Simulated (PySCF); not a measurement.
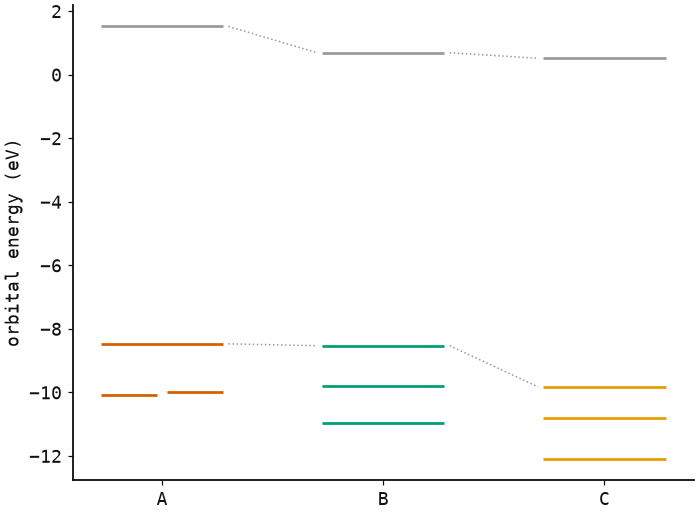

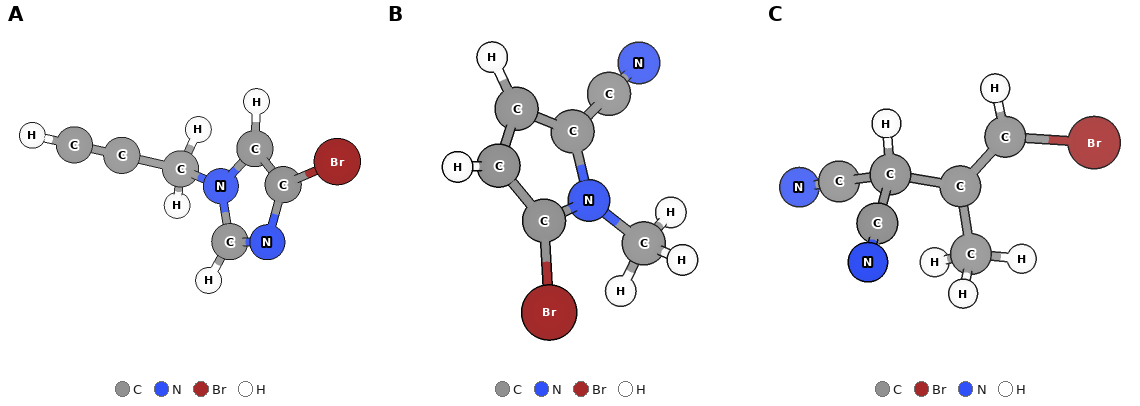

Related molecules: A is C₆H₅BrN₂, SMILES C#CCn1cnc(Br)c1; B is C₆H₅BrN₂, SMILES Cn1c(Br)ccc1C#N; C is C₆H₅BrN₂, SMILES C/C(=C\Br)C(C#N)C#N. Frontier orbital energies, ωB97X-D/def2-SVPD in PySCF 2.14.0, at a GFN2-xTB geometry (no frequency check); drawn are at most three filled levels and, in grey, the LUMO with any level within 0.03 eV of it; dotted lines join the HOMOs and the LUMOs.

### What does the change do to the frontier levels?

From A to B the HOMO falls by 0.06 eV and the LUMO falls by 0.83 eV, so the separation goes from 9.99 to 9.22 eV. From A to C the HOMO falls by 1.36 eV and the LUMO falls by 1.01 eV, so the separation goes from 9.99 to 10.34 eV.

Limits of at least one run: empty levels above zero depend strongly on the basis; one conformer of a flexible molecule; spin-orbit coupling is left out, and with Br it can shift these levels and split any degenerate set; the tight-binding geometry is rougher than a DFT one and adds to the error.

Cost: 3 timed runs behind this (TDDFT wB97X-D/def2-SVPD; inputs of 14 atoms) needed 64 to 81 s of wall time each, on one thread of Arm Neoverse V2 or Intel Xeon 6975P-C. The hosts were shared, so the times are rough.
